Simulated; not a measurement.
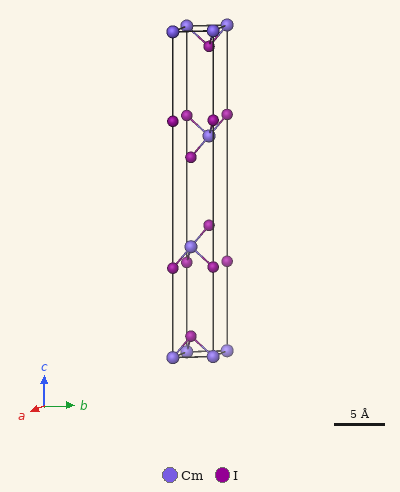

The input geometry (ball-and-stick view of the cell 3 times as large as that of the calculation, set on its symmetry axes, seen slightly off an axis).

CmI₂: geometry relaxation (part 1 of 2)

System: CmI₂ (R-3m, 3 atoms in the cell).
Method: DFT PBEsol, scalar-relativistic, plane waves, PAW, spin-polarised.

The structure was built on a prototype by a generator; it need not be a known phase.

Input:
```yaml
crystal:
  lattice:
    - [2.0721868933, 1.1963776606, 11.1146943912]
    - [-2.0721868933, 1.1963776606, 11.1146943912]
    - [0.0, -2.3927553213, 11.1146943912]
  atoms:
    - { symbol: Cm, position: [0.0, 0.0, 0.0], spin: 7.34 }
    - { symbol: I, position: [0.2745796222, 0.2745796222, 0.2745796222] }
    - { symbol: I, position: [0.7254203778, 0.7254203778, 0.7254203778] }
basis:
  ecutwfc: 420
  ecutrho_ratio: 4
kpoints:
  mp_grid: { grid: [10, 10, 10] }
hamiltonian:
  xc: pbesol
scf:
  occupations: { method: gaussian, width: 0.05 }
  lower_state_search: "off"
output:
  forces: true
  stress: true
  eigenvalues: true
  populations: true
magnetization:
  spin_polarized: true
relax:
  f_tol: 0.01
  max_steps: 40
  cell: { stress_tol: 0.1, fix: [volume] }
checkpoint:
  read: start.run
  write: ck
  compress: false
  write_wavefunctions: false
  write_every: 100000
```

Launched with:
```bash
dft run input.yaml --threads 4 --pin off --max-ram 4096MiB --backend cpu --events-out ev --progress --plain --runs-dir out
```

What the program printed:
```
Warning: checkpoint.read: spin seed differs: saved 2f00d5347f50…, current 5162252fe728…; the loaded state replaces the seed-built initial guess (but the starting_ns of a DFT+U solve that opens without the state's occupation matrices), so the run may converge into the producing seed's basin, or, where the symmetry group that follows from this deck's starting moments and starting_ns does not hold the saved magnetisation, lose that magnetisation at its first build. Where atoms have moved since the state was saved, this difference can also decide whether moments are moved with them. A self-consistent run of this deck without the state starts from its starting moments and, under a DFT+U term, its starting_ns
basis.fft_grid_basis auto: the FFT boxes are laid along the combinations [[1, 0, -1], [0, 1, -1], [0, 0, 1]] of the cell's own vectors, 4.144, 4.144 and 11.369 Å long. The dense box has 30×30×80 points. Along the cell's own vectors, as sized, it would have 80×80×80, 7.11 times as many. Of the 12 symmetry operations that the crystal satisfies within crystal.symmetry.tolerance (time reversal apart; of a slab, those that keep its plane) the dense box along the cell's own vectors carries 12, and the one as laid loses 8 of those. basis.fft_grid_basis: typed keeps the cell's own vectors: state it where this run's energies or levels are differenced outside the engine with another run's, or held beside a run that keeps those vectors.
Cm: projections on atomic orbitals take those of the free atom [Xe 4f14 5d10] 5f7 6s2 6p6 6d1 7s2, of charge +0.00 (hamiltonian.pseudopotentials.projection_atoms); the dataset's partial waves leave at most 1.5e-4 of an orbital's norm unspanned inside its sphere
Engine: dft, aarch64-unknown-linux-gnu
Pseudopotentials: kind: paw
Pseudopotential: Cm, paw, valence charge 18, recommended cutoff 420 eV (normal), Cm.paw
Pseudopotential: I, paw, valence charge 17, recommended cutoff 420 eV (normal), I.paw
Functional definition: PBEsol
  exchange = pbesol_x
  correlation = pbesol_c
Crystal: 3 atoms, lattice volume = 165.328 Å³
Basis set: ecut = 420 eV, 3199 PW (Γ), FFT grids on a1−a3, a2−a3, a3, exchange–correlation on 60×60×160 points (8 copies of the dense FFT grid, shifted against one another)
Bands: 36, of which v1, the nominal top of the filled ones, is band 26 counted from 1 (25 counted from 0)
Symmetry: 12 space group operations
Space group: R-3m (ITA 166), of the structure as read, at distance tolerance 5.5e-5 Å
Magnetic group: BNS 166.97 (UNI 1327), of the structure as read, at distance tolerance 5.5e-5 Å
k-points: 116 of 1000
Non-local potential: Cm, projectors of the file, l = 0: 3, l = 1: 2, l = 2: 2, l = 3: 3
Non-local potential: I, projectors of the file, l = 0: 2, l = 1: 2, l = 2: 2, l = 3: 2
PAW form: soft (Blöchl's): semilocal exchange-correlation on the pseudo side does not see the compensation charge
PAW frozen core: Cm, regenerated for the run's functional, and the local potential with it (the file was generated under x = pbe(κ = 0.804, μ = 0.2195149727645171), c = pbe(β = 0.06672455060314922))
PAW frozen core: I, regenerated for the run's functional, and the local potential with it (the file was generated under x = pbe(κ = 0.804, μ = 0.2195149727645171), c = pbe(β = 0.06672455060314922))
PAW one-centre angular grid: Cm, 590 points (default); XC on 64 Gauss nodes
PAW one-centre angular grid: I, 590 points (default); XC on 64 Gauss nodes
Initial density: read from a saved state, or passed on in memory by an earlier SCF of this step, an earlier step, the calling program or the single point that the run made first
Stability of the state it starts from, as read at its close in the collinear treatment: not read negative (Ritz values of 1 − χ₀K, real part plus size of imaginary part, from 0.39 to 0.54, by its mixing steps under the symmetry group of the SCF that read it); its run was given moments
Starting moments: Σ|m| = 7.34 μB on 1 of 3 sites; this step starts from the density that it was given
Initial wavefunctions: pseudopotential atomic-orbital guess
Functional: x = pbesol(κ = 0.804, μ = 0.12345679012345678), c = pbesol(β = 0.046)
iter 1 solved again at ethr=1.93e-4 eV; its pass at ethr=3.10e-3 eV (dr2=1.00e-1 eV) is discarded
SCF iter   1: F=—  HF=-30861.730538 eV  |F-HF|=—  |Δ(HF+E_count)|=         —  Δρ=7.09e-3 (↑1.86e-3 ↓7.09e-3)  dr2=9.03e-2  dr2_m=2.25e-2  M=6.805 μB ∫|m|=6.916 μB  β_m=0.30  ethr=1.93e-4  ⟨swp⟩=1.4  Hψ=48737  notcnv=0
preconditioner: auto → none  [metal: Δε(μ)=0.001 eV  Ē_g=7.618 eV  σ=0.050 eV  W_gap=0.01  n_scr=36 (ndim 8)  ℏωp=14.1 eV  f_vac=0.380  D(μ)=9.37/eV (n_scr^D=88)]
SCF iter   2: F=—  HF=-30861.752111 eV  |F-HF|=—  |Δ(HF+E_count)|=   2.16e-2  Δρ=7.66e-3 (↑2.75e-3 ↓7.66e-3)  dr2=2.51e-1  dr2_m=9.88e-3  M=7.093 μB ∫|m|=7.190 μB  β_m=0.16  ethr=1.74e-4  ⟨swp⟩=3.1  Hψ=15801  notcnv=0  defer=3
SCF iter   3: F=—  HF=-30861.727515 eV  |F-HF|=—  |Δ(HF+E_count)|=   2.46e-2  Δρ=1.45e-3 (↑1.45e-3 ↓1.23e-3)  dr2=1.19e-2  dr2_m=9.81e-4  M=6.907 μB ∫|m|=7.018 μB  β_m=0.44  ethr=1.74e-4  ⟨swp⟩=2.3  Hψ=12459  notcnv=0  defer=482
SCF iter   4: F=—  HF=-30861.732993 eV  |F-HF|=—  |Δ(HF+E_count)|=   5.48e-3  Δρ=1.82e-3 (↑6.95e-4 ↓1.82e-3)  dr2=7.10e-3  dr2_m=1.27e-3  M=6.783 μB ∫|m|=6.882 μB  β_m=0.38  ethr=2.29e-5  ⟨swp⟩=2.0  Hψ=12258  notcnv=0  defer=506
SCF iter   5: F=—  HF=-30861.733132 eV  |F-HF|=—  |Δ(HF+E_count)|=   1.39e-4  Δρ=6.13e-4 (↑2.57e-4 ↓6.13e-4)  dr2=1.14e-3  dr2_m=1.08e-4  M=6.781 μB ∫|m|=6.873 μB  β_m=0.44  ethr=1.36e-5  ⟨swp⟩=1.6  Hψ=9292  notcnv=0  defer=506
SCF iter   6: F=—  HF=-30861.733057 eV  |F-HF|=—  |Δ(HF+E_count)|=   7.53e-5  Δρ=2.45e-4 (↑1.48e-4 ↓2.45e-4)  dr2=9.40e-5  dr2_m=4.08e-5  M=6.782 μB ∫|m|=6.873 μB  β_m=0.60  ethr=2.20e-6  ⟨swp⟩=1.4  Hψ=7869  notcnv=0  defer=506
SCF iter   7: F=—  HF=-30861.733186 eV  |F-HF|=—  |Δ(HF+E_count)|=   1.29e-4  Δρ=2.83e-4 (↑4.68e-5 ↓2.83e-4)  dr2=1.53e-4  dr2_m=3.26e-5  M=6.781 μB ∫|m|=6.867 μB  β_m=0.60  ethr=1.81e-7  ⟨swp⟩=2.2  Hψ=12544  notcnv=0  defer=510
SCF iter   8: F=—  HF=-30861.733172 eV  |F-HF|=—  |Δ(HF+E_count)|=   1.42e-5  Δρ=7.12e-5 (↑9.49e-6 ↓7.12e-5)  dr2=1.02e-5  dr2_m=2.00e-6  M=6.781 μB ∫|m|=6.867 μB  β_m=0.78  ethr=1.81e-7  ⟨swp⟩=1.9  Hψ=8603  notcnv=0  defer=516
SCF iter   9: F=—  HF=-30861.733172 eV  |F-HF|=—  |Δ(HF+E_count)|=   3.40e-7  Δρ=2.40e-5 (↑9.86e-6 ↓2.40e-5)  dr2=1.26e-6  dr2_m=2.92e-7  M=6.781 μB ∫|m|=6.867 μB  β_m=0.78  ethr=1.96e-8  ⟨swp⟩=1.6  Hψ=8642  notcnv=0  defer=517
SCF iter  10: F=—  HF=-30861.733172 eV  |F-HF|=—  |Δ(HF+E_count)|=   2.88e-7  Δρ=1.01e-5 (↑6.22e-6 ↓1.01e-5)  dr2=1.46e-7  dr2_m=7.67e-8  M=6.781 μB ∫|m|=6.866 μB  β_m=0.80  ethr=2.43e-9  ⟨swp⟩=2.0  Hψ=10801  notcnv=0  defer=517
iter 11 did not close the SCF: its close was put off until two iterations running show no level that it waits for move by more than its bar (scf_convergence_deferred on its scf_iter line)
SCF iter  11: F=-30861.733172 eV  HF=-30861.733172 eV  |F-HF|=1.91e-8  |Δ(HF+E_count)|=   1.15e-7  Δρ=5.39e-6 (↑2.58e-6 ↓5.39e-6)  dr2=4.66e-8  dr2_m=1.64e-8  M=6.781 μB ∫|m|=6.866 μB  β_m=0.75  ethr=1.92e-10  ⟨swp⟩=9.7  Hψ=35183  notcnv=0
iter 12 did not close the SCF: its close was put off until two iterations running show no level that it waits for move by more than its bar (scf_convergence_deferred on its scf_iter line)
SCF iter  12: F=-30861.733172 eV  HF=-30861.733172 eV  |F-HF|=9.46e-11  |Δ(HF+E_count)|=   1.70e-8  Δρ=3.38e-7 (↑2.45e-7 ↓3.38e-7)  dr2=1.30e-10  dr2_m=9.41e-11  M=6.781 μB ∫|m|=6.866 μB  β_m=0.81  ethr=8.97e-11  ⟨swp⟩=2.0  Hψ=23478  notcnv=0
SCF iter  13: F=-30861.733172 eV  HF=-30861.733172 eV  |F-HF|=1.35e-10  |Δ(HF+E_count)|=  2.73e-10  Δρ=8.61e-8 (↑6.50e-8 ↓8.61e-8)  dr2=1.38e-10  dr2_m=2.82e-12  M=6.781 μB ∫|m|=6.866 μB  ethr=1.00e-12  ⟨swp⟩=1.0  Hψ=20314  notcnv=0
SCF 1 converged in 13 iterations: F = -30861.733172 eV  dr2 = 1.38e-10
  greatest PAW one-centre occupation: 0.999 electrons in one spin orbital (limit 2), on the I atom at site 2 (counted from 0), in its partial waves of l = 2
relax step   1: F+E_penalty+E_count = -30861.73317210 eV  Δ(F+E_penalty+E_count) = +0.000e0 eV  max|allowed force component| = 9.488e-4 eV/Å  Δτ_max = 0.0000 Å  P = +0.008 GPa  Ω = 165.328 Å³  fix = [volume]  reactions: volume +0.008 GPa  (13 SCF iters, dr2 threshold 1.00e-7 eV, accepted)
Initial density: handed on by an earlier stage of this run
Initial wavefunctions: pseudopotential atomic-orbital guess (no wavefunctions were taken with the density)
iter 1 solved again at ethr=8.84e-7 eV; its pass at ethr=3.10e-3 eV (dr2=4.60e-4 eV) is discarded
SCF iter   1: F=—  HF=-30861.733172 eV  |F-HF|=—  |Δ(HF+E_count)|=         —  Δρ=2.29e-6 (↑8.16e-7 ↓2.29e-6)  dr2=1.30e-8  dr2_m=1.06e-9  M=6.781 μB ∫|m|=6.866 μB  β_m=0.30  ethr=8.84e-7  ⟨swp⟩=3.3  Hψ=58528  notcnv=0
eigensolver tolerance schedule: the retry pair's looser diagonalisation over-reported the residual by 35339.14 of it (diagonalisation noise at an unbounded share of the residual, at the tolerance the schedule requests for it); recorded, not acted on — ethr = c·dr2/N_el stays at c = 1.0e-1
preconditioner: auto → none  [metal: Δε(μ)=0.014 eV  Ē_g=7.622 eV  σ=0.050 eV  W_gap=0.16  n_scr=36 (ndim 8)  ℏωp=14.1 eV  f_vac=0.379  D(μ)=6.25/eV (n_scr^D=50)]
SCF iter   2: F=—  HF=-30861.733172 eV  |F-HF|=—  |Δ(HF+E_count)|=   3.34e-7  Δρ=3.13e-6 (↑1.26e-6 ↓3.13e-6)  dr2=3.56e-8  dr2_m=1.43e-9  M=6.781 μB ∫|m|=6.866 μB  β_m=0.30  ethr=2.50e-11  ⟨swp⟩=4.3  Hψ=23003  notcnv=0
SCF iter   3: F=—  HF=-30861.733172 eV  |F-HF|=—  |Δ(HF+E_count)|=   4.47e-9  Δρ=8.32e-7 (↑4.20e-7 ↓8.32e-7)  dr2=2.52e-9  dr2_m=8.89e-11  M=6.781 μB ∫|m|=6.866 μB  β_m=0.26  ethr=2.50e-11  ⟨swp⟩=2.0  Hψ=10103  notcnv=0
SCF iter   4: F=—  HF=-30861.733172 eV  |F-HF|=—  |Δ(HF+E_count)|=  2.87e-10  Δρ=6.71e-7 (↑2.99e-7 ↓6.71e-7)  dr2=1.39e-9  dr2_m=6.87e-11  M=6.781 μB ∫|m|=6.866 μB  β_m=0.38  ethr=4.85e-12  ⟨swp⟩=1.0  Hψ=8352  notcnv=0
SCF iter   5: F=—  HF=-30861.733172 eV  |F-HF|=—  |Δ(HF+E_count)|=  1.67e-10  Δρ=3.52e-7 (↑1.50e-7 ↓3.52e-7)  dr2=3.26e-10  dr2_m=2.29e-11  M=6.781 μB ∫|m|=6.866 μB  β_m=0.55  ethr=2.67e-12  ⟨swp⟩=1.1  Hψ=8403  notcnv=0
SCF iter   6: F=—  HF=-30861.733172 eV  |F-HF|=—  |Δ(HF+E_count)|=  2.18e-11  Δρ=2.69e-7 (↑9.72e-8 ↓2.69e-7)  dr2=1.80e-10  dr2_m=1.53e-11  M=6.781 μB ∫|m|=6.866 μB  β_m=0.78  ethr=1.00e-12  ⟨swp⟩=1.0  Hψ=8355  notcnv=0
SCF iter   7: F=-30861.733172 eV  HF=-30861.733172 eV  |F-HF|=8.00e-11  |Δ(HF+E_count)|=  7.28e-12  Δρ=2.07e-7 (↑7.27e-8 ↓2.07e-7)  dr2=1.02e-10  dr2_m=9.12e-12  M=6.781 μB ∫|m|=6.866 μB  ethr=1.00e-12  ⟨swp⟩=4.9  Hψ=25010  notcnv=0
SCF 2 converged in 7 iterations: F = -30861.733172 eV  dr2 = 1.02e-10
relax step   2: F+E_penalty+E_count = -30861.73317210 eV  Δ(F+E_penalty+E_count) = -4.366e-11 eV  max|allowed force component| = 9.396e-4 eV/Å  Δτ_max = 0.0000 Å  P = +0.008 GPa  Ω = 165.328 Å³  fix = [volume]  reactions: volume +0.008 GPa  stress off target by 9.59e-3 GPa on what of the cell is left free  SCF on the basis re-selected at this cell (its energy is not comparable with the rows above)  (7 SCF iters)
```

The PBEsol fixed-volume relaxation behind this (3 atoms in its input) took 56 s of wall time on 4 threads (processor not recorded). The program was a development build.
